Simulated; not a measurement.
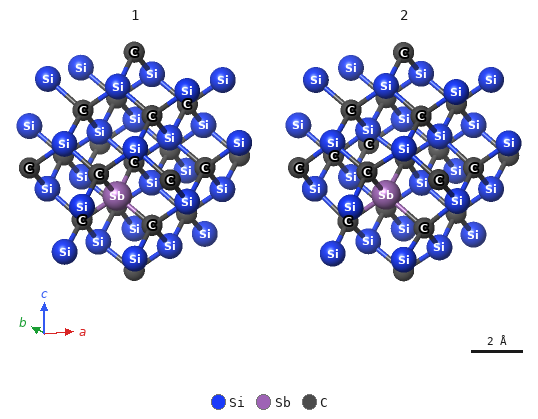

Two geometries of a defect cell of composition Si31SbC32 (cell charge +1), drawn at one scale. One is the start of a relaxation, the other its converged end. The picture is a ball-and-stick view of the atoms within 5.0 Å of the atom that moves most (axes of the cell of the calculation (origin shifted)), seen slightly off an axis.

Method: DFT, PBEsol, PAW, plane waves. (plane-wave cutoff 420 eV; k-point mesh 1 × 1 × 1; mesh shifted by (0.25, 0.25, 0.25); no spin polarisation; atoms relaxed in a fixed cell; force threshold 0.03 eV/Å; at most 80 steps)

> Which of the two is the end point?

Structure 2 is the relaxed one. The energy falls by 3.013 eV per cell of the calculation in 4 geometry steps. The largest force component goes from 4.3 to 0.0045 eV/Å. The atom that moves furthest is a C atom (0.20 Å roughly along [1 1 1]). By element the largest moves are C 0.20 Å, Si 0.09 Å, Sb 0.05 Å. The cell doesn't change. Among the contacts that change: C–Sb 1.855 → 2.056 Å, C–Sb 1.894 → 2.063 Å, C–Sb 1.910 → 2.056 Å, C–Si 2.006 → 1.888 Å. Among the angles between lasting bonds that change: Si–C–Sb 111.7° → 105.4°, Si–C–Si 106.9° → 113.2°, C–Si–C 110.1° → 104.1°.

Limits of the set-up: the cell is charged, on a uniform background, and energies carry no finite-size correction.

Cost: the PBEsol relaxation behind this (64 atoms in its input) took 5.1 s on one NVIDIA GB300 GPU, with 8 threads of Arm Neoverse V2. The host was shared with other jobs. The program was a development build.
